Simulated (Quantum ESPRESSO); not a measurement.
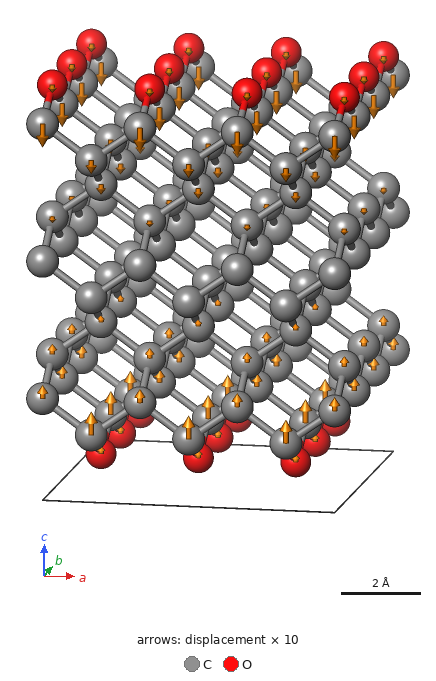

A relaxation of a slab of composition C5O. The starting structure is drawn; orange arrows show the displacements, magnified 10 times.

The picture is a ball-and-stick view of the 3 × 3 repeat of the cell, outlined in the plane, without the vacuum, seen slightly off an axis.

The run lets the atoms move in a fixed cell.

Level of theory: Kohn-Sham DFT of a periodic cell, LDA, GBRV 1.5 LDA (Quantum ESPRESSO 7.5).

Input
```
&CONTROL
  calculation = 'relax'
  prefix = 'pwscf'
  outdir = './tmp'
  pseudo_dir = './pseudo'
  tprnfor = .true.
  disk_io = 'low'
  nstep = 40
  forc_conv_thr = 0.0004
  etot_conv_thr = 1d-05
/
&SYSTEM
  ibrav = 0
  nat = 12
  ntyp = 2
  ecutwfc = 45
  ecutrho = 360
  nbnd = 36
  occupations = 'smearing'
  smearing = 'fd'
  degauss = 0.00367493
/
&ELECTRONS
  conv_thr = 2.4d-09
  electron_maxstep = 120
  mixing_beta = 0.5
/
&IONS
  ion_dynamics = 'bfgs'
/
ATOMIC_SPECIES
C     12.0110 c_lda_v1.2.uspp.F.UPF
O     15.9990 o_lda_v1.2.uspp.F.UPF
CELL_PARAMETERS angstrom
   2.5222498885    0.0000000000    0.0000000000
   0.0000000000    2.5222498885    0.0000000000
   0.0000000000    0.0000000000   21.5257500000
ATOMIC_POSITIONS crystal
C      0.0000000000    0.0000000000    0.6864220759
C      0.5000000000    0.0000000000    0.6449949479
C      0.5000000000    0.5000000000    0.6035678199
C      0.0000000000    0.5000000000    0.5621406920
C      0.0000000000    0.0000000000    0.5207135640
C      0.5000000000    0.0000000000    0.4792864360
C      0.5000000000    0.5000000000    0.4378593080
C      0.0000000000    0.5000000000    0.3964321801
C      0.0000000000    0.0000000000    0.3550050521
C      0.5000000000    0.0000000000    0.3135779241
O      0.0000000000    0.5000000000    0.7212640675
O      0.5000000000    0.5000000000    0.2787359325
K_POINTS automatic
8 8 1 0 0 0
```

Launched with:
```bash
OMP_NUM_THREADS=1 mpirun -n 8 pw.x -nk 2 -in pw.in > pw.out
```

### Atoms of which element are displaced furthest, and by how much?

Carbon: up to 0.062 Å, against 0.021 Å for oxygen.

### What did the optimiser do to the structure, and how much energy did it gain?

The largest moves relative to the layer's centre, 0.062 Å, are those of C atoms. By element the largest moves are C 0.062 Å, O 0.021 Å. The cell stays as it was. Among the contacts that change: C–O 1.467 → 1.488 Å, C–C 1.545 → 1.530 Å. Bond angles that change, for instance: O–C–O 118.5° → 115.9°, C–O–C 118.5° → 115.9°. The energy falls by 71.9 meV per cell of the calculation in 9 geometry steps. Largest force component: 1.6 eV/Å at the start, 0.0035 eV/Å at the end.

Timing: the LDA relaxation behind this (12 atoms in its input) took 90 s of wall time on 8 MPI ranks of Intel Xeon Platinum 8488C (Sapphire Rapids). The host was shared with other jobs.
